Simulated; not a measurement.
Geometry relaxation, with input and output: InCl (charge +1)

The run: geometry relaxation of InCl, charge +1, multiplicity 2. Method and program: PBE/def2-SVP, UKS, core potentials def2-SVP.

The geometry was optimised with PBE/def2-SVP. Figures and captions count atoms from 1; the log counts them from 0 in places.

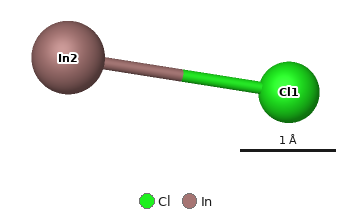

Fig. 1: The structure as given in the input (ball-and-stick view, seen at a tilt; atoms are numbered from 1 in the order of the input). Sticks mark near contacts.

## Summary

| quantity | value |
| --- | --- |
| outcome | converged |
| total energy | −649.734426 hartree |
| basis functions | 44 |
| largest force | 0.002 eV/Å |
| ⟨S²⟩ | 0.753 |
| SCF solution under orbital rotations | stable |
| hardware | 1 thread of Arm Neoverse V2, 24 GiB of memory available, shared host |
| wall time | 6 s |
| peak memory | 0.1 GiB |

## Input file
```yaml
crystal:
  periodic: [false, false, false]
  atoms:
    - symbol: Cl
      position_ang: [-0.000000, 0.000000, -0.031481]
    - symbol: In
      position_ang: [0.000000, -0.000000, 2.417141]
basis:
  gaussian: {orbitals: def2-SVP}
total_charge: 1
magnetization: {spin_polarized: true, initial_magnetization: 1}
hamiltonian: {xc: {name: PBE}}
relax: {}
```

Launched with:
```bash
dft run input.yaml --threads 1 --pin off --max-ram 3480MiB --events-out events.jsonl --progress --plain --runs-dir runs
```

## Output
```
The last accepted step is kept in runs//last_step.txt (removed where the run ends without a failure and the disk answers)
Functional definition: PBE
  name "PBE"
  parameter kappa = 0.804
  parameter beta = 0.06672455060314922
  exchange = pbe_x(kappa = kappa, mu = beta*pi^2/3)
  correlation = pbe_c(beta = beta)
511 factors; their error is unknown
mean field evaluation 1: about -17670.9704 eV, gradient 3.5e1 eV
mean field evaluation 2: about -17515.3738 eV, gradient 1.0e2 eV
mean field evaluation 4: about -17676.8376 eV, gradient 1.6e1 eV
mean field evaluation 8: about -17680.1714 eV, gradient 8.1e-2 eV
mean field evaluation 16: about -17680.1569 eV, gradient 9.7e-6 eV
mean field evaluation 32: about -17680.1364 eV, gradient 1.3e0 eV
mean field -17680.15685595 eV, -649.7337804156 hartree, gradient 9.7e-6 eV, S^2 0.752939; 4 other end points of the search recorded, 0 dependent functions left out
the calculation of the forces begins
reference -17680.15688904 eV, -649.7337816313 hartree; 19, 18 occupied and 25, 26 virtual orbitals, 511 factors
relax step   1: F+E_penalty+E_count = -17680.15685595 eV  Δ(F+E_penalty+E_count) = +0.000e0 eV  max|allowed force component| = 4.845e-1 eV/Å  Δτ_max = 0.0000 Å  (75 SCF iters, accepted)
these checks for a lower state are left out or cut short: starts, cluster_reference, orbital_swaps, neighbouring_geometries, increment
511 factors; their error is unknown
mean field -17680.17436136 eV, -649.7344237275 hartree, gradient 8.0e-6 eV, S^2 0.752628; 0 other end points of the search recorded, 0 dependent functions left out
the calculation of the forces begins
reference -17680.17439449 eV, -649.7344249449 hartree; 19, 18 occupied and 25, 26 virtual orbitals, 511 factors
relax step   2: F+E_penalty+E_count = -17680.17436136 eV  Δ(F+E_penalty+E_count) = -1.751e-2 eV  max|allowed force component| = 2.417e-2 eV/Å  Δτ_max = 0.0324 Å  (29 SCF iters, accepted)
these checks for a lower state are left out or cut short: starts, cluster_reference, orbital_swaps, neighbouring_geometries, increment
511 factors; their error is unknown
mean field -17680.17439498 eV, -649.7344249630 hartree, gradient 1.3e-5 eV, S^2 0.752613; 0 other end points of the search recorded, 0 dependent functions left out
the calculation of the forces begins
reference -17680.17442811 eV, -649.7344261805 hartree; 19, 18 occupied and 25, 26 virtual orbitals, 511 factors
relax step   3: F+E_penalty+E_count = -17680.17439498 eV  Δ(F+E_penalty+E_count) = -3.362e-5 eV  max|allowed force component| = 1.846e-3 eV/Å  Δτ_max = 0.0015 Å  (24 SCF iters, accepted)
511 factors; their error is unknown
mean field evaluation 64: about -17680.1893 eV, gradient 2.0e-2 eV
```

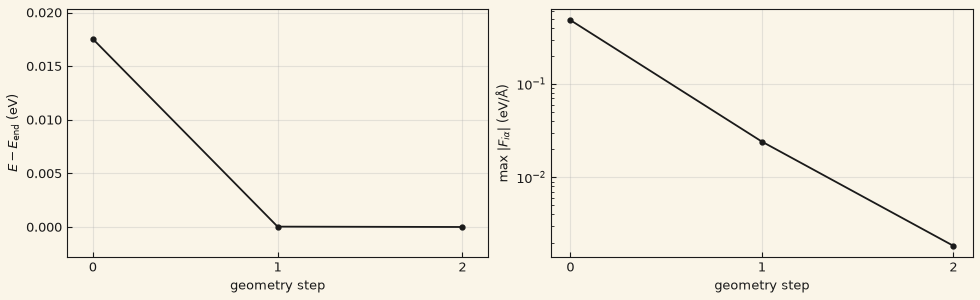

Fig. 2: Progress of the relaxation, step by step (the first geometry is step 0 here and step 1 in the log).

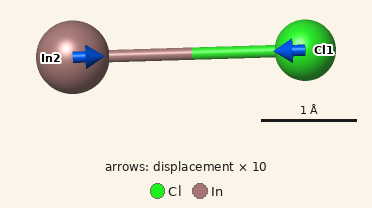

Fig. 3: The starting structure with the displacements as blue arrows, magnified 10 times (ball-and-stick view, seen at a tilt). The two geometries are laid on each other by the best rigid fit. Over 2 geometry steps the energy falls by 0.018 eV. The largest force component goes from 0.48 to 0.0018 eV/Å. The largest moves after the best rigid fit, 0.034 Å, are those of Cl1 and In2. Largest moves by element: Cl 0.034 Å, In 0.034 Å. Among the contacts that change: Cl1–In2 2.449 → 2.381 Å. (Atoms are counted from 1 in the order of the input.)

```
mean field -17680.17439498 eV, -649.7344249630 hartree, gradient 1.3e-5 eV, S^2 0.752613; 5 other end points of the search recorded, 0 dependent functions left out
the calculation of the forces begins
reference -17680.17442811 eV, -649.7344261805 hartree; 19, 18 occupied and 25, 26 virtual orbitals, 511 factors
Total energy: -17680.17442811 eV, -649.7344261805 hartree
Atom 0 at    -0.000000    -0.000000     0.002461 Å, force    -0.000000     0.000000    -0.001846 eV/Å
Atom 1 at     0.000000     0.000000     2.383199 Å, force     0.000000    -0.000000     0.001846 eV/Å
Dipole moment:    -0.000000    -0.000000     0.620015 e Å
```

## Trajectory as extended XYZ (Å, eV, eV/Å), 3 frames, from step=1 to step=3
```
2
Properties=species:S:1:pos:R:3:forces:R:3 step=1 energy=-17680.15686
Cl    0.0000    0.0000   -0.0315    0.0000   0.0000   0.4845
In    0.0000    0.0000    2.4171    0.0000   0.0000  -0.4845
2
Properties=species:S:1:pos:R:3:forces:R:3 step=2 energy=-17680.17436
Cl    0.0000    0.0000    0.0010    0.0000   0.0000   0.0242
In    0.0000    0.0000    2.3847    0.0000   0.0000  -0.0242
2
Properties=species:S:1:pos:R:3:forces:R:3 step=3 energy=-17680.17439
Cl    0.0000    0.0000    0.0025    0.0000   0.0000  -0.0018
In    0.0000    0.0000    2.3832    0.0000   0.0000   0.0018
```
